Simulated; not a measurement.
# Calculations on C3H7NO

Part 1: Relaxation

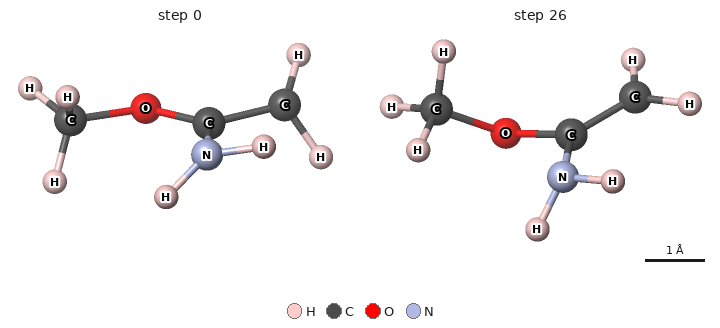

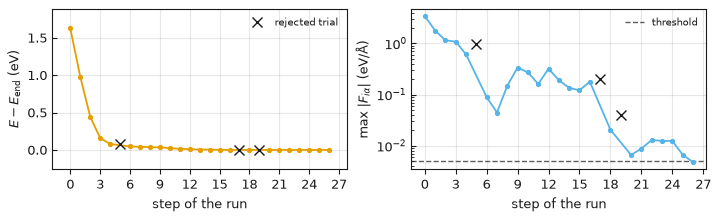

First and last geometry of a relaxation of C3H7NO (started from a transition state, displaced along its imaginary mode), with the history of the run. Style: ball-and-stick. Shown from a free direction.

All numbers below come from RKS PBE0-D4/def2-TZVP. (force threshold 0.005 eV/Å; at most 200 steps)

Read the history and describe the run.

It converged. After 23 accepted moves (26 points after the start) the energy has fallen by 1.629 eV. Largest force component: 3.4 eV/Å at the start, 0.0048 eV/Å at the end. The line search rejected the trial steps at points 5, 17, 19 of the run, counted from 0. The largest move after the best rigid fit is that of an H atom, 1.09 Å. By element the largest moves are H 1.09 Å, O 0.43 Å, N 0.40 Å, C 0.22 Å. Some distances before and after: C–C 1.375 → 1.333 Å, C–O 1.323 → 1.358 Å, C–N 1.357 → 1.389 Å, H–N 1.043 → 1.011 Å. Bond angles that change, for instance: H–N–H 136.6° → 111.5°, H–N–C 91.8° → 113.3°, C–C–N 109.5° → 125.9°. Among other motions, groups turn about C–O by about 45°. The run took of the order of 4 core-minutes on a shared host.

Part 2: Relaxation

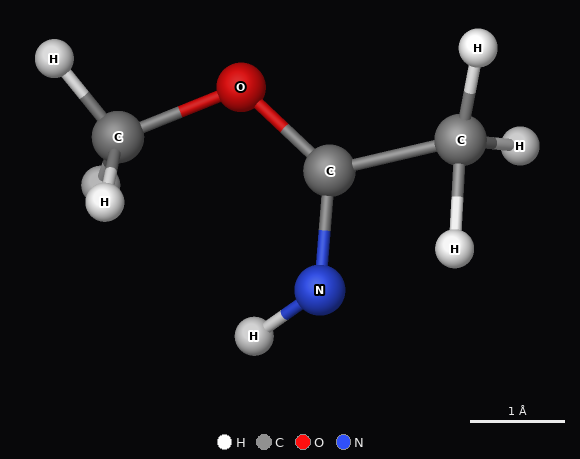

C3H7NO (started from a transition state, displaced along its imaginary mode), before the relaxation. Style: ball-and-stick. Shown face on.

Computed with RKS PBE0-D4/def2-TZVP.

Input
```yaml
crystal:
  periodic: [false, false, false]
  atoms:
    - {symbol: H, position_ang: [-0.186213, -1.934407, -0.761469]}
    - {symbol: C, position_ang: [0.939560, -1.529665, -0.712831]}
    - {symbol: C, position_ang: [0.159624, -0.363024, -0.240394]}
    - {symbol: O, position_ang: [0.679850, 0.699619, 0.351705]}
    - {symbol: C, position_ang: [-0.275431, 1.558258, 0.964923]}
    - {symbol: N, position_ang: [-1.077958, -0.648624, -0.438150]}
    - {symbol: H, position_ang: [1.139550, -1.450476, -1.793887]}
    - {symbol: H, position_ang: [1.907722, -1.737078, -0.197048]}
    - {symbol: H, position_ang: [-0.781949, 2.163790, 0.211904]}
    - {symbol: H, position_ang: [0.272916, 2.203926, 1.646190]}
    - {symbol: H, position_ang: [-1.014413, 0.967355, 1.516413]}
    - {symbol: H, position_ang: [-1.763159, 0.070328, -0.547256]}
basis:
  gaussian: {orbitals: def2-TZVP}
hamiltonian: {xc: pbe0, dispersion: d4}
relax: {f_tol: 0.005, max_steps: 200}
```

### What does the optimiser find from here?

Over 14 accepted moves (16 points after the start) the energy falls by 1.895 eV. Largest force component: 2.6 eV/Å at the start, 0.00034 eV/Å at the end. The line search rejected the trial steps at points 6, 9 of the run, counted from 0. The largest move after the best rigid fit is that of H1, 0.84 Å. By element the largest moves are H 0.84 Å, C 0.29 Å, N 0.27 Å, O 0.22 Å. Among the contacts that change: H1–C2 1.197 → 1.087 Å, C3–O4 1.323 → 1.355 Å, C2–H8 1.116 → 1.092 Å, C3–N6 1.285 → 1.263 Å. Bond angles that change, for instance: H1–C2–C3 77.5° → 109.6°, H1–C2–H8 140.5° → 109.9°, C2–C3–N6 106.4° → 122.2°. Among other motions, groups turn about C3–N6 by about 25°. The run took roughly 2.5 core-minutes on a shared host.

Final geometry:

```xyz
12

H     0.3440   -2.2796   -1.3171
C     0.8769   -1.4784   -0.8120
C    -0.0994   -0.4808   -0.2887
O     0.5529    0.5250    0.3437
C    -0.2313    1.5564    0.8991
N    -1.3460   -0.6120   -0.4457
H     1.5687   -0.9968   -1.5065
H     1.4709   -1.8870    0.0085
H    -0.8124    2.0748    0.1294
H     0.4654    2.2575    1.3545
H    -0.9098    1.1724    1.6680
H    -1.8798    0.1485   -0.0332
```

The end point in the same view:

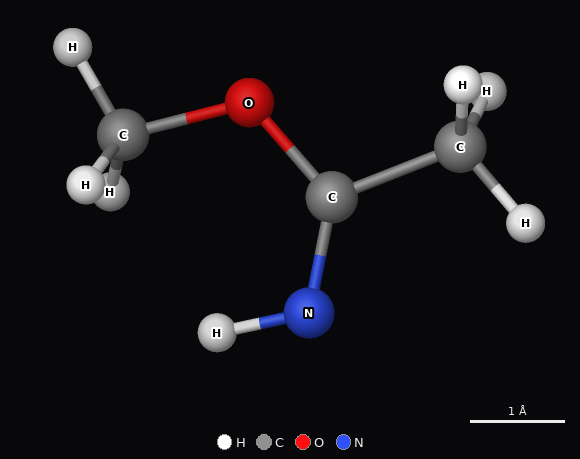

Part 3: Reaction

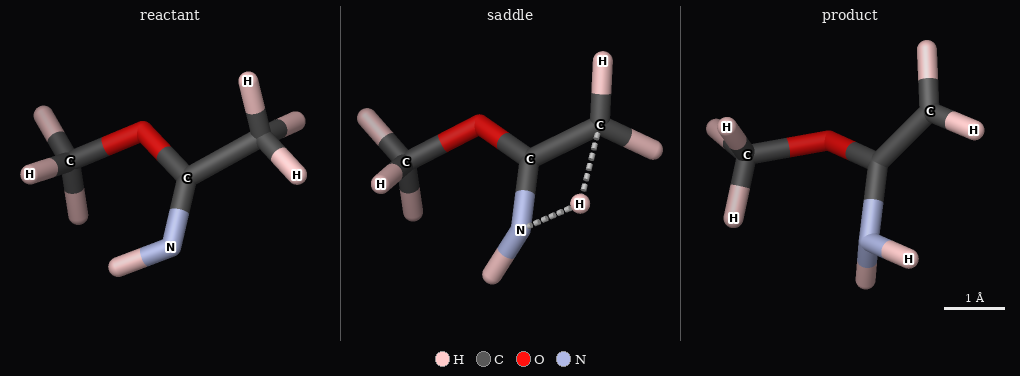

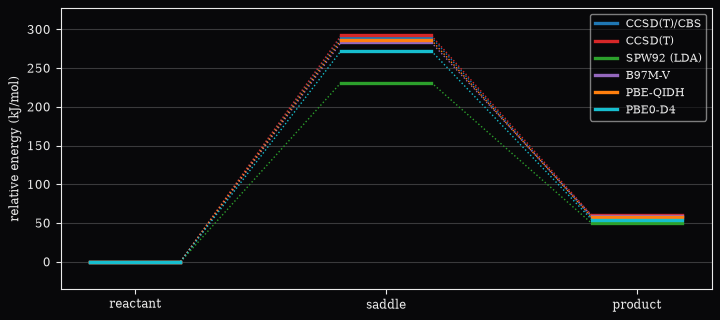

A reaction step of C3H7NO, with its energy diagram. The picture is a stick view, seen at a tilt. Dashed sticks mark bonds that form or break.

Stationary points at PBE0-D4/def2-TZVP, single-point energies with CCSD(T)/CBS, CCSD(T), SPW92 (LDA), B97M-V, PBE-QIDH, PBE0-D4 (def2-TZVPP where no basis is named). The energies are electronic, without zero-point or thermal terms, and both ends are the minima reached downhill from the saddle, with any fragments still in contact. CCSD(T)/CBS stands for a frozen-core estimate: MP2 correlation extrapolated from def2-TZVPP and def2-QZVPP, CCSD(T) minus MP2 from the smaller set.

What happens, and what does it cost?

From the reactant over the saddle to the product, a bond forms: H–N (2.53 → 1.28 → 1.01 Å). A bond breaks: C–H (1.09 → 1.53 → 2.58 Å). The saddle has one imaginary mode, 1913i cm⁻¹. With CCSD(T)/CBS the barrier is 290.1 kJ/mol from the reactant and 233.1 kJ/mol from the product, and the product lies 57.0 kJ/mol above the reactant.

| level | barrier from the reactant (kJ/mol) | barrier from the product (kJ/mol) | the product less the reactant (kJ/mol) |
| --- | --- | --- | --- |
| CCSD(T)/CBS | 290.1 | 233.1 | 57.0 |
| CCSD(T) | 292.3 | 232.4 | 59.9 |
| SPW92 (LDA) | 231.4 | 181.7 | 49.6 |
| B97M-V | 283.3 | 223.9 | 59.3 |
| PBE-QIDH | 286.4 | 229.1 | 57.4 |
| PBE0-D4 | 272.4 | 217.9 | 54.4 |

Against CCSD(T)/CBS, CCSD(T) comes closest on the barrier from the reactant (+2.1 kJ/mol) and SPW92 (LDA) misses most (−58.8 kJ/mol).
